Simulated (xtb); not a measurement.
## Geometry relaxation of C3H11PSi (part 1 of 5)

The run: geometry relaxation of C3H11PSi, SMILES C[SiH2]P(C)C. Method and program: GFN2-xTB (xtb 6.7.1).

The geometry comes from this level: GFN2-xTB.

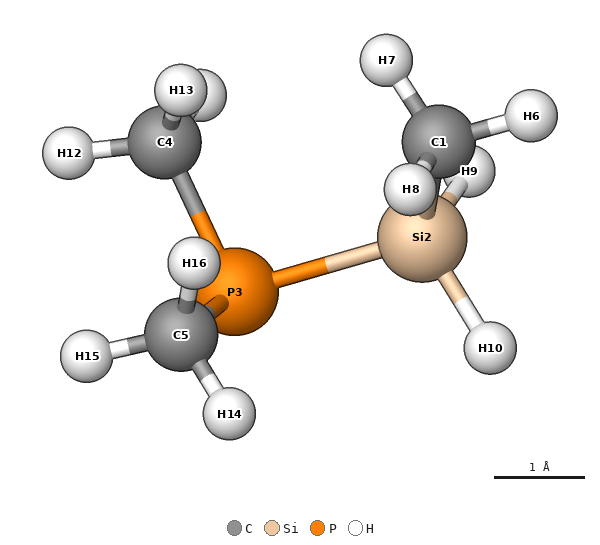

Fig. 1: The starting structure (ball-and-stick view, seen at a tilt; atoms are numbered from 1 in the order of the input). Bond lengths as drawn: C–H 1.09 Å, C–P 1.85 Å, C–Si 1.91 Å, H–Si 1.47 Å and P–Si 2.25 Å.

Input file (input.xyz):
```
16
C3H11PSi
C      0.20801000     1.64138000    -1.26306000
Si     0.82052000     1.25004000     0.50200000
P      0.15029000    -0.72634000     1.34502000
C      0.78851000    -1.85329000     0.01927000
C     -1.62982000    -0.69027000     0.83056000
H      0.61498000     2.58517000    -1.61256000
H      0.50891000     0.87335000    -1.97114000
H     -0.87547000     1.71912000    -1.29900000
H      2.28832000     1.23994000     0.50354000
H      0.32542000     2.28583000     1.41589000
H      1.87571000    -1.84572000     0.04771000
H      0.44319000    -2.86639000     0.22146000
H      0.44509000    -1.54980000    -0.96831000
H     -2.13640000     0.10140000     1.37803000
H     -2.09198000    -1.64179000     1.09053000
H     -1.73527000    -0.52263000    -0.23996000
```

Command:
```bash
xtb input.xyz -u 0 --ohess vtight -P 1 | tee out.txt
```

What the program printed:
```
* xtb version 6.7.1
   ID    Z sym.   atoms
    1    6 C      1, 4, 5
    2   14 Si     2
    3   15 P      3
    4    1 H      6-16

           -------------------------------------------------
          |                Calculation Setup                |
           -------------------------------------------------

          program call               : xtb input.xyz -u 0 --ohess vtight -P 1
          coordinate file            : input.xyz
          omp threads                :                     1

           -------------------------------------------------
          |                 G F N 2 - x T B                 |
           -------------------------------------------------

      * Hamiltonian:
        H0-scaling (s, p, d)           1.850000    2.230000    2.230000
        zeta-weighting                 0.500000
      * Dispersion:
        s8                             2.700000
        a1                             0.520000
        a2                             5.000000
        s9                             5.000000
      * Repulsion:
        kExp                           1.500000    1.000000
        rExp                           1.000000
      * Coulomb:
        alpha                          2.000000
        third order                    shell-resolved
        anisotropic                    true
        a3                             3.000000
        a5                             4.000000
        cn-shift                       1.200000
        cn-exp                         4.000000
        max-rad                        5.000000

          ...................................................
          :                      SETUP                      :
          :.................................................:
          :  # basis functions                  43          :
          :  # atomic orbitals                  41          :
          :  # shells                           23          :
          :  # electrons                        32          :
          :  max. iterations                   250          :
          :  Hamiltonian                  GFN2-xTB          :
          :  restarted?                      false          :
          :  GBSA solvation                  false          :
          :  PC potential                    false          :
          :  electronic temp.          300.0000000     K    :
          :  accuracy                    1.0000000          :
          :  -> integral cutoff          0.2500000E+02      :
          :  -> integral neglect         0.1000000E-07      :
          :  -> SCF convergence          0.1000000E-05 Eh   :
          :  -> wf. convergence          0.1000000E-03 e    :
          :  Broyden damping             0.4000000          :
          :  net charge                          0          :
          :  unpaired electrons                  0          :
          ...................................................

 iter      E             dE          RMSdq      gap      omega  full diag
   1    -16.3677659 -0.163678E+02  0.477E+00    4.88       0.0  T
   2    -16.4689729 -0.101207E+00  0.227E+00    4.18       1.0  T
   3    -16.4721198 -0.314693E-02  0.158E+00    4.42       1.0  T
   4    -16.4742101 -0.209034E-02  0.454E-01    4.33       1.0  T
   5    -16.4744332 -0.223046E-03  0.313E-01    4.37       1.0  T
   6    -16.4744828 -0.496648E-04  0.105E-01    4.34       1.0  T
   7    -16.4744883 -0.541747E-05  0.477E-02    4.34       1.0  T
   8    -16.4744887 -0.482624E-06  0.200E-02    4.33       1.3  T
   9    -16.4744889 -0.176534E-06  0.792E-03    4.33       3.2  T
  10    -16.4744889 -0.143902E-07  0.331E-03    4.33       7.6  T
  11    -16.4744889 -0.553366E-08  0.176E-03    4.33      14.2  T
  12    -16.4744889 -0.475220E-08  0.680E-04    4.33      36.8  T
  13    -16.4744889 -0.132545E-09  0.241E-04    4.33     103.9  T

   *** convergence criteria satisfied after 13 iterations ***

         #    Occupation            Energy/Eh            Energy/eV
      -------------------------------------------------------------
         1        2.0000           -0.7302664             -19.8716
       ...           ...                  ...                  ...
        10        2.0000           -0.4716761             -12.8350
        11        2.0000           -0.4699219             -12.7872
        12        2.0000           -0.4347422             -11.8299
        13        2.0000           -0.4262369             -11.5985
        14        2.0000           -0.4174872             -11.3604
        15        2.0000           -0.4024135             -10.9502
        16        2.0000           -0.3520506              -9.5798 (HOMO)
        17                         -0.1928241              -5.2470 (LUMO)
        18                         -0.1871425              -5.0924
        19                         -0.1648356              -4.4854
        20                         -0.1386109              -3.7718
        21                         -0.1283263              -3.4919
       ...                                ...                  ...
        41                          0.9468971              25.7664
      -------------------------------------------------------------
                  HL-Gap            0.1592265 Eh            4.3328 eV
             Fermi-level           -0.2724373 Eh           -7.4134 eV

 SCC (total)                   0 d,  0 h,  0 min,  0.014 sec
 SCC setup                      ...        0 min,  0.000 sec (  0.718%)
 Dispersion                     ...        0 min,  0.000 sec (  0.690%)
 classical contributions        ...        0 min,  0.000 sec (  0.206%)
 integral evaluation            ...        0 min,  0.001 sec ( 10.098%)
 iterations                     ...        0 min,  0.007 sec ( 51.507%)
 molecular gradient             ...        0 min,  0.005 sec ( 35.554%)
 printout                       ...        0 min,  0.000 sec (  1.078%)

         :::::::::::::::::::::::::::::::::::::::::::::::::::::
         ::                     SUMMARY                     ::
         :::::::::::::::::::::::::::::::::::::::::::::::::::::
         :: total energy             -16.264927301621 Eh    ::
         :: gradient norm              0.000313601294 Eh/a0 ::
         :: HOMO-LUMO gap              4.332772960766 eV    ::
         ::.................................................::
         :: SCC energy               -16.474443901471 Eh    ::
         :: -> isotropic ES            0.017918661851 Eh    ::
         :: -> anisotropic ES          0.005479893906 Eh    ::
         :: -> anisotropic XC          0.010231315597 Eh    ::
         :: -> dispersion             -0.011121493955 Eh    ::
         :: repulsion energy           0.209516599850 Eh    ::
         :: add. restraining           0.000000000000 Eh    ::
         :: total charge               0.000000000000 e     ::
         :::::::::::::::::::::::::::::::::::::::::::::::::::::

      -----------------------------------------------------------
     |                   =====================                   |
     |                        A N C O P T                        |
     |                   =====================                   |
     |               Approximate Normal Coordinate               |
     |                Rational Function Optimizer                |
      -----------------------------------------------------------
      -----------------------------------------------------------
     |                   =====================                   |
     |                        A N C O P T                        |
     |                   =====================                   |
     |               Approximate Normal Coordinate               |
     |                Rational Function Optimizer                |
      -----------------------------------------------------------

          ...................................................
          :                      SETUP                      :
          :.................................................:
          :   optimization level         verytight          :
          :   max. optcycles                   320          :
          :   ANC micro-cycles                  20          :
          :   degrees of freedom                42          :
          :.................................................:
          :   RF solver                   davidson          :
          :   write xtbopt.log                true          :
          :   linear?                        false          :
          :   energy convergence         0.1000000E-06 Eh   :
          :   grad. convergence          0.2000000E-03 Eh/α :
          :   maxmium RF displ.          1.0000000          :
          :   Hlow (freq-cutoff)         0.1000000E-01      :
          :   Hmax (freq-cutoff)         5.0000000          :
          :   S6 in model hess.         20.0000000          :
          ...................................................

generating ANC from exact Hessian ...
Using Lindh-Hessian (1995)
 Shifting diagonal of input Hessian by    9.6981652507600671E-003
 Lowest  eigenvalues of input Hessian
    0.000000    0.000000    0.000000    0.000000    0.000000    0.000000
    0.010000    0.010696    0.011081    0.012029    0.012474    0.013307
    0.013574    0.015357    0.015673    0.020944    0.021249    0.029211
 Highest eigenvalues
    1.082439    1.084437    1.088042    1.090013    1.099477    1.110331

........................................................................
.............................. CYCLE    1 ..............................
........................................................................

 iter      E             dE          RMSdq      gap      omega  full diag
   1    -16.4744889 -0.164745E+02  0.119E-04    4.33       0.0  T
   2    -16.4744889 -0.389591E-10  0.633E-05    4.33     395.2  T
   3    -16.4744889 -0.146549E-10  0.462E-05    4.33     540.7  T
     SCC iter.                  ...        0 min,  0.002 sec
     gradient                   ...        0 min,  0.003 sec
 * total energy  :   -16.2649273 Eh     change       -0.2716760E-10 Eh
   gradient norm :     0.0003134 Eh/α   predicted     0.0000000E+00 (-100.00%)
   displ. norm   :     0.0099618 α      lambda       -0.9249816E-06
   maximum displ.:     0.0044636 α      in ANC's #6, #4, #11, ...

........................................................................
.............................. CYCLE    2 ..............................
........................................................................

 iter      E             dE          RMSdq      gap      omega  full diag
   1    -16.4743724 -0.164744E+02  0.126E-02    4.33       0.0  T
   2    -16.4743724 -0.244865E-07  0.733E-03    4.33       3.4  T
   3    -16.4743725 -0.259703E-08  0.167E-03    4.33      15.0  T
   4    -16.4743725 -0.120721E-08  0.621E-04    4.33      40.3  T
   5    -16.4743725 -0.936637E-10  0.345E-04    4.33      72.4  T
     SCC iter.                  ...        0 min,  0.003 sec
     gradient                   ...        0 min,  0.003 sec
 * total energy  :   -16.2649278 Eh     change       -0.5048571E-06 Eh
   gradient norm :     0.0002494 Eh/α   predicted    -0.4631148E-06 (  -8.27%)
   displ. norm   :     0.0093805 α      lambda       -0.5648423E-06
   maximum displ.:     0.0057726 α      in ANC's #6, #2, #1, ...

........................................................................
.............................. CYCLE    3 ..............................
........................................................................

 iter      E             dE          RMSdq      gap      omega  full diag
   1    -16.4743589 -0.164744E+02  0.616E-03    4.33       0.0  T
   2    -16.4743589 -0.318556E-08  0.372E-03    4.33       6.7  T
   3    -16.4743589 -0.507068E-09  0.749E-04    4.33      33.4  T
   4    -16.4743589 -0.225167E-09  0.373E-04    4.33      67.1  T
     SCC iter.                  ...        0 min,  0.002 sec
     gradient                   ...        0 min,  0.003 sec
 * total energy  :   -16.2649284 Eh     change       -0.6103723E-06 Eh
   gradient norm :     0.0001689 Eh/α   predicted    -0.2818802E-06 ( -53.82%)
   displ. norm   :     0.0185457 α      lambda       -0.6291016E-06
   maximum displ.:     0.0117065 α      in ANC's #6, #1, #2, ...

........................................................................
.............................. CYCLE    4 ..............................
........................................................................

 iter      E             dE          RMSdq      gap      omega  full diag
   1    -16.4744009 -0.164744E+02  0.884E-03    4.33       0.0  T
   2    -16.4744009 -0.115577E-07  0.520E-03    4.33       4.8  T
   3    -16.4744009 -0.142237E-08  0.132E-03    4.33      19.0  T
   4    -16.4744009 -0.354767E-09  0.498E-04    4.33      50.2  T
   5    -16.4744009 -0.534115E-10  0.349E-04    4.33      71.6  T
     SCC iter.                  ...        0 min,  0.002 sec
     gradient                   ...        0 min,  0.005 sec
 * total energy  :   -16.2649290 Eh     change       -0.5709948E-06 Eh
   gradient norm :     0.0002014 Eh/α   predicted    -0.3159184E-06 ( -44.67%)
   displ. norm   :     0.0187412 α      lambda       -0.5189189E-06
   maximum displ.:     0.0115181 α      in ANC's #6, #1, #8, ...

........................................................................
.............................. CYCLE    5 ..............................
........................................................................

 iter      E             dE          RMSdq      gap      omega  full diag
   1    -16.4744267 -0.164744E+02  0.696E-03    4.33       0.0  T
   2    -16.4744267 -0.115141E-07  0.393E-03    4.33       6.4  T
   3    -16.4744267 -0.120163E-08  0.921E-04    4.33      27.1  T
   4    -16.4744267 -0.242366E-09  0.305E-04    4.33      81.9  T
     SCC iter.                  ...        0 min,  0.002 sec
     gradient                   ...        0 min,  0.003 sec
 * total energy  :   -16.2649294 Eh     change       -0.4035358E-06 Eh
   gradient norm :     0.0001810 Eh/α   predicted    -0.2576846E-06 ( -36.14%)
   displ. norm   :     0.0113136 α      lambda       -0.2903997E-06
   maximum displ.:     0.0077447 α      in ANC's #1, #6, #5, ...

........................................................................
.............................. CYCLE    6 ..............................
........................................................................

 iter      E             dE          RMSdq      gap      omega  full diag
   1    -16.4744245 -0.164744E+02  0.484E-03    4.33       0.0  T
   2    -16.4744245 -0.473839E-08  0.276E-03    4.33       9.1  T
   3    -16.4744245  0.259007E-09  0.693E-04    4.33      36.1  T
   4    -16.4744245 -0.631754E-09  0.276E-04    4.33      90.7  T
     SCC iter.                  ...        0 min,  0.002 sec
     gradient                   ...        0 min,  0.003 sec
 * total energy  :   -16.2649297 Eh     change       -0.3307037E-06 Eh
   gradient norm :     0.0001066 Eh/α   predicted    -0.1450083E-06 ( -56.15%)
   displ. norm   :     0.0137580 α      lambda       -0.3153913E-06
   maximum displ.:     0.0101323 α      in ANC's #1, #6, #5, ...

........................................................................
.............................. CYCLE    7 ..............................
........................................................................
```

The xtb run behind this (16 atoms in its input) needed 1.1 s on one thread of AMD EPYC 7R13 (Zen 3). The host was shared with other jobs.
